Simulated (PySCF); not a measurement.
Run report: C₃H₃F₂S (charge −1), excited-state calculation

The run: excited-state calculation of C₃H₃F₂S, charge −1, SMILES C=C([S-])C(F)F. Method and program: TDDFT wB97X-D/def2-SVPD, vertical, IEF-PCM acetone (non-equilibrium linear response), core orbitals frozen in the response (PySCF 2.14.0).

The geometry comes from this level: PBE0-D3(BJ)/def2-SVP. It belongs to a series of runs on one base structure; here: solvent acetone.

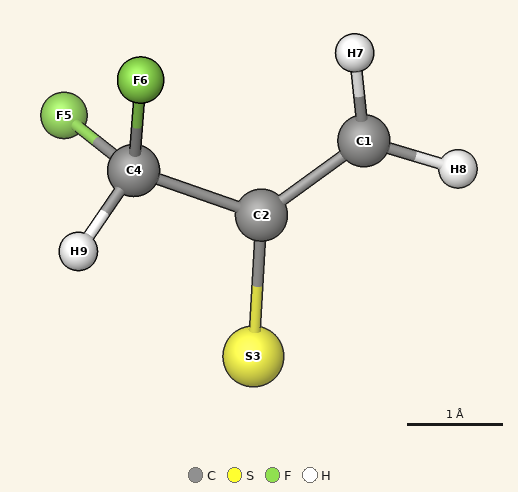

Fig. 1: The structure (ball-and-stick view, seen at a tilt; atoms are numbered from 1 in the order of the input). Bond lengths as drawn: C–C 1.36 to 1.51 Å, C–F 1.36 to 1.37 Å, C–H 1.09 to 1.10 Å and C–S 1.72 Å.

## The input
```
{"job": {"kind": "uv", "xc": "wB97X-D", "basis": "def2-SVPD", "solvent": "acetone", "nstates": 6, "ntriplets": 0}, "charge": -1, "multiplicity": 1}
C     -1.382880    -0.192247     0.065135
C     -0.233916     0.528259     0.150360
S     -0.017397     2.204924     0.481262
C      1.067265    -0.196902    -0.092787
F      1.542980     0.026100    -1.352310
F      0.970529    -1.563880     0.014271
H     -1.365702    -1.265761    -0.144702
H     -2.347625     0.299136     0.217834
H      1.835458     0.145594     0.621903
```

The first line tells a small driver script what to run in PySCF; the rest is the geometry in Å.

Machine: 1 CPU thread, shared host.

Launched with:
```bash
OMP_NUM_THREADS=1 python <driver script> task.json out
```

## Output
```
coarse grid: 8920 points
cycle   1  E = -713.4774238596  dE =  5.684e-01  |g| = 7.487e-01  |ddm| = 4.119e+00
cycle   2  E = -713.4918092719  dE = -1.439e-02  |g| = 8.014e-01  |ddm| = 2.164e+00
cycle   3  E = -713.6017971460  dE = -1.100e-01  |g| = 7.269e-02  |ddm| = 8.290e-01
cycle   4  E = -713.6029675372  dE = -1.170e-03  |g| = 2.411e-02  |ddm| = 1.369e-01
cycle   5  E = -713.6031441340  dE = -1.766e-04  |g| = 5.834e-03  |ddm| = 9.026e-02
cycle   6  E = -713.6031570685  dE = -1.293e-05  |g| = 2.475e-03  |ddm| = 2.018e-02
cycle   7  E = -713.6031592939  dE = -2.225e-06  |g| = 8.079e-04  |ddm| = 7.116e-03
final grid: 84696 points
cycle   8  E = -713.6843737288  dE = -9.081e-05  |g| = 7.755e-03  |ddm| = 1.278e-01
cycle   9  E = -713.6843760720  dE = -2.343e-06  |g| = 7.861e-03  |ddm| = 1.995e-02
cycle  10  E = -713.6843858112  dE = -9.739e-06  |g| = 6.121e-04  |ddm| = 6.495e-03
cycle  11  E = -713.6843859188  dE = -1.075e-07  |g| = 3.076e-04  |ddm| = 2.322e-03
cycle  12  E = -713.6843859460  dE = -2.719e-08  |g| = 8.590e-05  |ddm| = 8.731e-04
cycle  13  E = -713.6843859491  dE = -3.169e-09  |g| = 3.886e-05  |ddm| = 3.020e-04
cycle  14  E = -713.6843859501  dE = -1.006e-09  |g| = 9.991e-06  |ddm| = 2.139e-04
cycle  15  E = -713.6843859502  dE = -1.031e-10  |g| = 5.269e-06  |ddm| = 6.252e-05
```

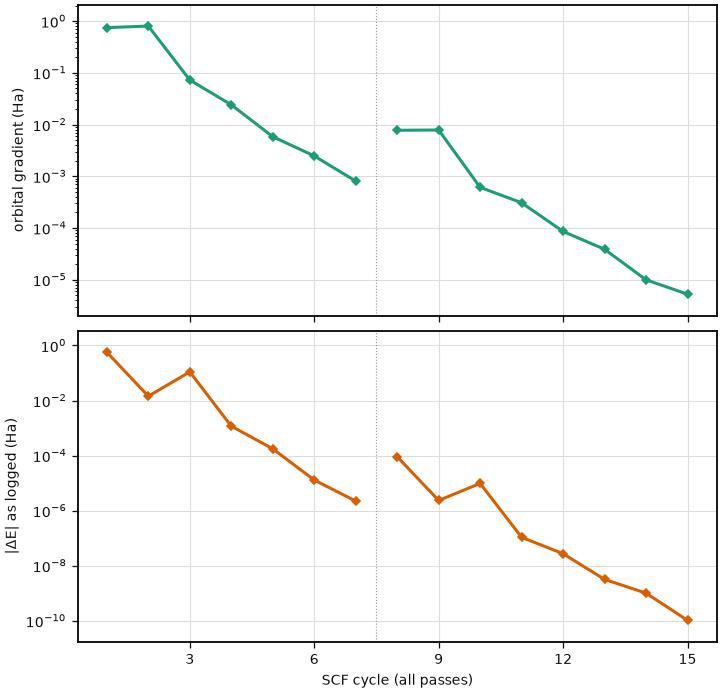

Fig. 2: Convergence of the self-consistent field: orbital gradient and size of the energy change against the SCF cycle. The dotted line marks the change from a coarse to the final integration grid. The first 7 cycles use a coarse grid, the final grid takes over at cycle 8, and the field converges after 15 cycles in all.

```
converged SCF energy = -713.6843859502

Static polarisability (au): isotropic 106.365, principal 82.703 97.815 138.576

Singlet excitations
state   eV       nm        f      main configurations
  1   4.5417    273.0   0.01641   H-1->L 0.92
  2   4.6167    268.6   0.26857   H->L 0.91
  3   5.3177    233.2   0.05296   H->L+1 0.86
  4   5.5908    221.8   0.00856   H->L+2 0.86
  5   5.6388    219.9   0.14368   H-1->L+1 0.54, H-1->L+2 0.39
  6   5.9529    208.3   0.03210   H-1->L+2 0.51, H-1->L+1 0.26, H-1->L+5 0.14
```

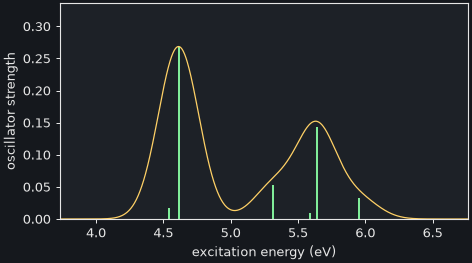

Fig. 3: Computed excitations as sticks (degenerate states added up, dark ones marked on the axis), with a Gaussian envelope of 0.35 eV full width at half maximum, scaled to the tallest. Of the 6 states the lowest lies at 4.54 eV (f = 0.016); the strongest line is at 4.62 eV, or 269 nm (f = 0.269).

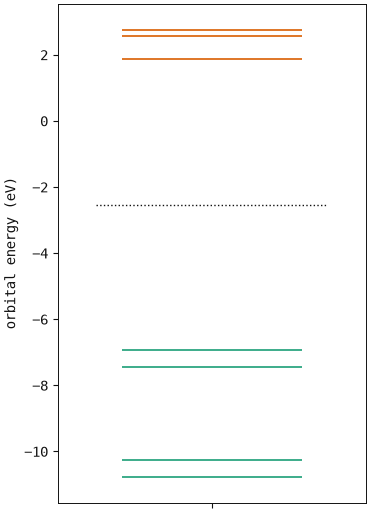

Fig. 4: Orbital energies near the frontier; the dotted line parts filled from empty levels, and levels within 0.02 eV of each other stand side by side. Highest filled −6.93 eV, lowest empty 1.86 eV, 8.79 eV apart.

## Key numbers

| quantity | value |
| --- | --- |
| outcome | converged |
| total energy | −713.684386 hartree |
| HOMO | −6.93 eV |
| LUMO | 1.86 eV |
| mean polarisability | 106.36 a.u. |
| lowest excitation | 4.54 eV |
| wall time | 36 s |
| peak memory | 0.76 GiB |

Hardware used: one thread of Intel Xeon at 2.5 GHz. The machine was shared with other jobs.
